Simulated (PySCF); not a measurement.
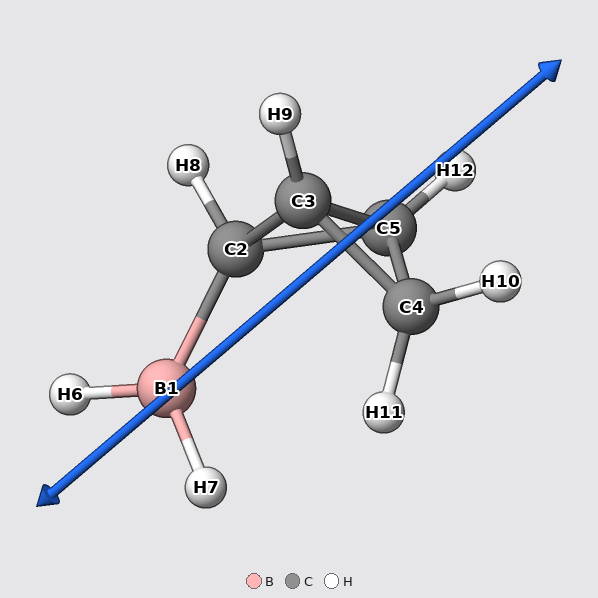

The double arrow shows the direction of the transition dipole to excited singlet state 5 (its length means nothing). Computed geometry: GFN2-xTB optimisation. No frequency run is at hand to confirm it as a minimum. Level of theory: TDDFT PBE0/def2-SVPD, vertical, gas phase, core orbitals frozen in the response (PySCF 2.14.0).

> Where does the transition lie, and how strong is it?

7.00 eV (177 nm), oscillator strength 0.17, mainly HOMO−3 → LUMO (weight 0.60); transition dipole 2.52 D.

The geometry is semi-empirical. Around B such bond lengths and angles can be off by a tenth of an ångström or more and by several degrees, and values that hang on the shape move with them.

The TDDFT PBE0/def2-SVPD run behind this (12 atoms in its input) took 16 s (wall time) on one thread of Arm Neoverse V2, with a peak memory of 0.64 GiB. The host was shared with other jobs.
